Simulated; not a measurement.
# Single-point calculation of BH2SO

BH2SO, multiplicity 2, computed with BLYP/aug-cc-pVDZ, UKS.

The geometry comes from this level: PBE0-D4/def2-TZVP.

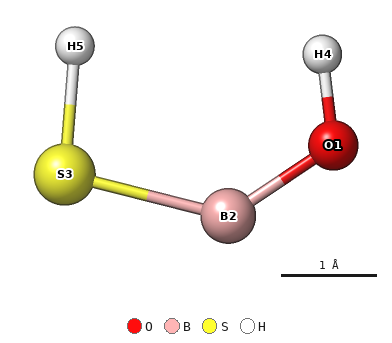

*The structure (ball-and-stick view, seen on its broad side; atoms are numbered from 1 in the order of the input).*

Bond lengths as drawn: B–O 1.33 Å, B–S 1.79 Å, H–O 0.97 Å and H–S 1.36 Å.

### The input
```yaml
crystal:
  periodic: [false, false, false]
  atoms:
    - {symbol: O, position_ang: [-1.294700, -0.054700, -0.435600]}
    - {symbol: B, position_ang: [-0.454300, 0.825600, 0.109700]}
    - {symbol: S, position_ang: [1.253800, 0.694200, 0.611100]}
    - {symbol: H, position_ang: [-0.947100, -0.940000, -0.604700]}
    - {symbol: H, position_ang: [1.492100, -0.598600, 0.278200]}
basis:
  gaussian:
    orbitals: aug-cc-pVDZ
magnetization:
  spin_polarized: true
  initial_magnetization: 1
hamiltonian:
  xc: {name: BLYP}
accuracy: high
output: {orbitals: {seedname: orbitals}}
```

Run on 1 thread of Arm Neoverse V2, 24 GiB of memory available, shared host.

Command:
```bash
dft run run.yaml --threads 1 --pin off --max-ram 2610MiB --events-out events.jsonl --progress --plain --runs-dir runs
```

### The program's output
```
Functional definition: BLYP
  name "BLYP"
  parameter beta = 0.0042
  parameter a = 0.04918
  parameter b = 0.132
  parameter c = 0.2533
  parameter d = 0.349
  exchange = b88_x(beta = beta)
  correlation = lyp_c(a = a, b = b, c = c, d = d)
1789 factors; integrals over basis functions are off by at most 3.5e-9 eV
mean field evaluation 1: about -13584.1254 eV, gradient 4.2e1 eV
mean field evaluation 2: about -13542.9946 eV, gradient 1.0e2 eV
mean field evaluation 4: about -13590.7036 eV, gradient 7.1e0 eV
mean field evaluation 8: about -13590.9898 eV, gradient 1.7e-1 eV
mean field evaluation 16: about -13590.9900 eV, gradient 2.5e-5 eV
mean field -13590.99004562 eV, -499.4596718726 hartree, gradient 1.2e-8 eV, S^2 0.752392; 0 other end points of the search recorded, 0 dependent functions left out
reference -13590.99009205 eV, -499.4596735787 hartree; 16, 15 occupied and 75, 76 virtual orbitals, 1789 factors
Total energy: -13590.99009205 eV, -499.4596735787 hartree
```

### Results in brief

| quantity | value |
| --- | --- |
| outcome | converged |
| total energy | −499.459674 hartree |
| basis functions | 91 |
| ⟨S²⟩ | 0.752 |
| SCF solution under orbital rotations | stable |
| HOMO (either spin) | −4.67 eV |
| LUMO (either spin) | −2.80 eV |
| wall time | 7.8 s |
| peak memory | 0.26 GiB |
